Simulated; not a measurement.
System: 1 ML Fe on Os(0001), fcc site, 2 substrate layers, relaxed.

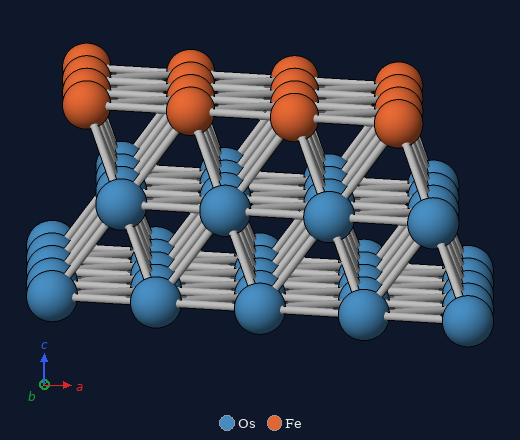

The structure (osmium blue, iron orange). 4×2×1 cells are drawn. Some periodic images of atoms are drawn too.

The cell holds 6 atoms: 4 Os and 2 Fe. Its edges and angles: a = 2.734 Å, b = 5.468 Å, c = 18.260 Å, α = 90.0°, β = 90.0°, γ = 120.0°. Relaxed from a cell built as: pseudomorphic film on a typed substrate lattice, hard-sphere layer spacings, unrelaxed, 14 A of vacuum. Vacuum lies along c.

```
Os Fe
1.0
     2.73410    0.00000    0.00000
    -2.73410    4.73560    0.00000
     0.00000    0.00000   18.25976
Os Fe
4 2
Cartesian
  0.0000 0.0000 7.0286
  -1.3670 2.3678 7.0286
  1.3671 0.7893 9.1278
  0.0000 3.1571 9.1278
  0.0000 1.5785 11.2632
  -1.3670 3.9463 11.2632
```

Method: PBE; plane-wave spin-polarised DFT, collinear, PAW, self-consistent single point; PAW set soft_1. Run with cutoff 420 eV, 18×9×1 k-mesh, Fermi-Dirac occupations, smearing width 0.1 eV, search for lower states off, initial order antiferro q=(0,1/2,0) +-, supercell matrix ([1, 0, 0], [0, 2, 0], [0, 0, 1]), start orbitals atoms, PAW set soft 1, starting moments 0 0 0 0 2.8 -2.8 μB. Functional: PBE. The program's own search for lower states was off in the run that this rests on.

**Question.** Give the site moment at this level of theory.

Opposed moments of equal size cancel, so the cell has no net moment. Symmetry leaves 3 kinds of site among the 6 atoms, and equivalent atoms carry values of equal size. Of the site moment by atom, the largest in size is 2.64 μB, on Fe5.

Site moment by atom:

```tsv
atom	site moment (μB)
Os1	-0.01
Os2	0.01
Os3	-0.01
Os4	0.01
Fe5	2.64
Fe6	-2.64
```

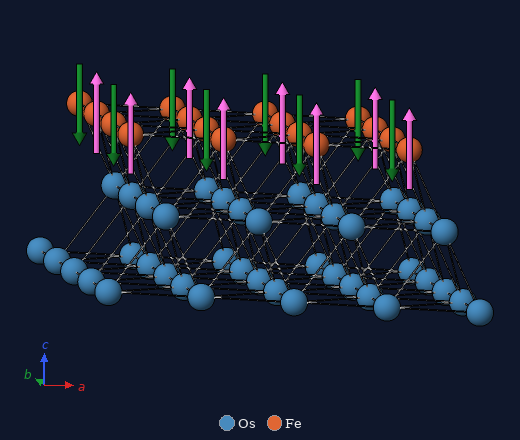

Site moment as arrows, the longest 2.64 μB. Up and down stand for the sign. Arrows give size and sign along the axis of quantisation, drawn up and down the page. The two directions have two colours. 4×2×1 cells are drawn.

[Logs and program files are shortened in this print: banners, set-up blocks, solver, clock and traceback lines can be left out without a mark of their own.]

Measured cost: 38 s on 4 threads of Arm Neoverse V1, shared host (SCF, PBE, spin-polarised, FeOs2, 6 atoms, k-mesh 18×9×1, cutoff 420 eV).

[Logs are printed without paths, hosts, clocks, repeated set-up lines and the standing remarks that a program may print on its own settings, such as how far it seeks lower states.]

[Hosts, paths, dates, database ids (printed as entryN), source tags and the programs' standing remarks are cut or masked in the printed files.]

[Where a cell is said to come from a database of computed structures, the database is the Materials Project.]
